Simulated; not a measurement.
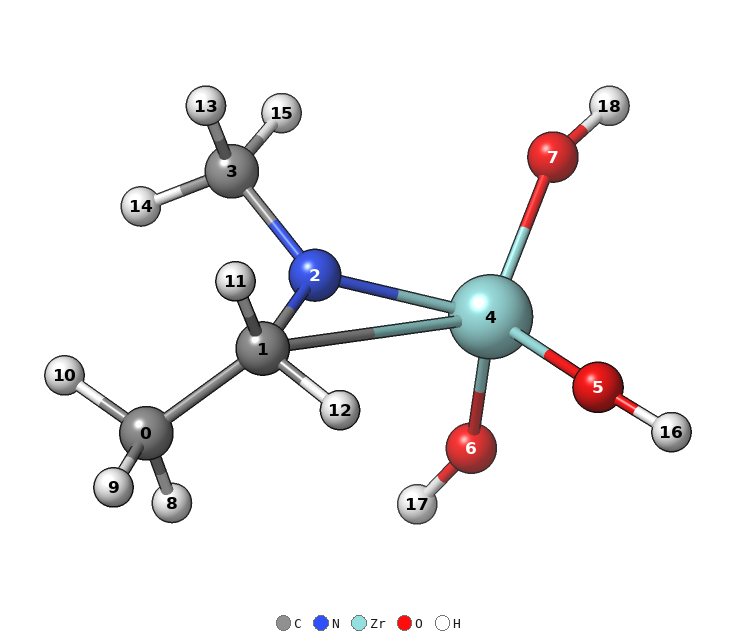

The structure as it stands in the input. Atoms are numbered from 0, in the order of the input.

The calculation was set up as follows.

```yaml
crystal:
  periodic: [false, false, false]
  atoms:
    - {symbol: C, position_ang: [2.105538, 0.234336, -1.186736]}
    - {symbol: C, position_ang: [1.476541, -0.005484, 0.178817]}
    - {symbol: N, position_ang: [0.108894, -0.480404, 0.132899]}
    - {symbol: C, position_ang: [-0.031677, -1.832327, -0.353717]}
    - {symbol: Zr, position_ang: [-1.459636, 0.676330, 0.713866]}
    - {symbol: O, position_ang: [-0.795009, 1.863122, 2.100205]}
    - {symbol: O, position_ang: [-2.088707, 1.755857, -0.779567]}
    - {symbol: O, position_ang: [-2.872410, -0.539276, 1.256006]}
    - {symbol: H, position_ang: [1.526039, 0.967858, -1.753139]}
    - {symbol: H, position_ang: [3.125284, 0.612800, -1.078327]}
    - {symbol: H, position_ang: [2.155564, -0.684118, -1.775582]}
    - {symbol: H, position_ang: [2.094978, -0.723091, 0.741773]}
    - {symbol: H, position_ang: [1.502342, 0.928520, 0.752177]}
    - {symbol: H, position_ang: [0.595971, -2.528744, 0.222351]}
    - {symbol: H, position_ang: [0.245307, -1.937756, -1.411242]}
    - {symbol: H, position_ang: [-1.067529, -2.167572, -0.253106]}
    - {symbol: H, position_ang: [-0.835415, 2.622468, 2.673608]}
    - {symbol: H, position_ang: [-2.027420, 2.009708, -1.695819]}
    - {symbol: H, position_ang: [-3.758644, -0.772239, 1.515532]}
basis:
  gaussian: {orbitals: def2-SVP}
hamiltonian: {xc: {name: revPBE}}
md: {timestep: 2 fs, n_steps: 20, ensemble: nvt_langevin, temperature: 500, initial_velocities: maxwell_boltzmann, friction: 0.01, seed: 600}
```

It was started with:

```sh
dft run in.yaml --threads 4 --pin off --events-out ev --progress --plain --max-ram 66560MiB --backend cuda --devices 0, --max-vram 37GiB
```

What the program printed (its end):

```
mean field -12196.40602498 eV, -448.2096543971 hartree, gradient 1.4e-5 eV, S^2 0.000000; 0 other end points of the search recorded, 0 dependent functions left out
the calculation of the forces begins
reference -12196.40613598 eV, -448.2096584761 hartree; 36, 36 occupied and 148, 148 virtual orbitals, 1991 factors
1991 factors; their error is unknown
mean field -12196.40602498 eV, -448.2096543971 hartree, gradient 2.6e-5 eV, S^2 0.000000; 1 other end points of the search recorded, 0 dependent functions left out
the calculation of the forces begins
reference -12196.40613598 eV, -448.2096584761 hartree; 36, 36 occupied and 148, 148 virtual orbitals, 1991 factors
md step    20: t =    40.00 fs  T =   210.4 K  F+E_penalty+E_count = -12196.40602498 eV  E_kin = 0.516660 eV  (35 SCF iters)
Total energy: -12196.40613598 eV, -448.2096584761 hartree
Atom 0 at     2.063643     0.206903    -1.192362 Å, force    -0.815828     0.545960    -2.320668 eV/Å
Atom 1 at     1.237776     0.118161     0.086662 Å, force    -0.051259     0.615782     1.679339 eV/Å
Atom 2 at    -0.032946    -0.617249     0.034295 Å, force     0.253677     0.432880    -0.283324 eV/Å
Atom 3 at     0.033356    -2.037231    -0.264613 Å, force     0.468754    -1.237179     0.093230 eV/Å
Atom 4 at    -1.475401     0.726553     0.680018 Å, force     1.209801     0.797780     0.579280 eV/Å
Atom 5 at    -0.721583     1.831983     2.254674 Å, force    -0.533321    -0.690333    -1.071690 eV/Å
Atom 6 at    -1.859369     1.777459    -0.971085 Å, force    -0.800473    -0.340280     1.470840 eV/Å
Atom 7 at    -2.885266    -0.450438     1.366279 Å, force    -0.330246     0.955739    -1.258509 eV/Å
Atom 8 at     1.327807     0.612321    -2.015770 Å, force     1.149091    -0.418186     0.956783 eV/Å
Atom 9 at     2.892641     0.980578    -1.102813 Å, force    -0.406056    -0.845673    -0.080536 eV/Å
Atom 10 at     2.431629    -0.802102    -1.659425 Å, force    -0.318993     1.368508     1.113410 eV/Å
Atom 11 at     1.881839    -0.272544     0.931601 Å, force    -0.081405    -0.207365    -0.291226 eV/Å
Atom 12 at     0.978490     1.165844     0.573085 Å, force     0.520336    -1.004169    -1.138141 eV/Å
Atom 13 at     1.043325    -2.471420     0.120791 Å, force    -1.019445     0.394250    -0.697754 eV/Å
Atom 14 at    -0.156930    -2.449792    -1.383615 Å, force     0.365236     1.071667     1.890273 eV/Å
Atom 15 at    -0.717046    -2.493124     0.426417 Å, force    -0.061999    -0.429138    -0.575146 eV/Å
Atom 16 at    -0.801805     2.611571     2.830971 Å, force    -0.022418    -0.176066    -0.196676 eV/Å
Atom 17 at    -1.381636     1.976365    -1.765890 Å, force     0.523492     0.232803    -1.013550 eV/Å
Atom 18 at    -2.801339    -1.131019     2.015043 Å, force    -0.048944    -1.066981     1.144063 eV/Å
Dipole moment:     0.333986    -0.053327     0.056112 e Å
```

Self-consistency was reached.

Timing: the calculation behind this (19 atoms in its input) needed 46 s (wall time) on one NVIDIA H100 GPU, with 4 threads of AMD EPYC 7R13. The host and GPU were shared with other jobs. The program was a development build.
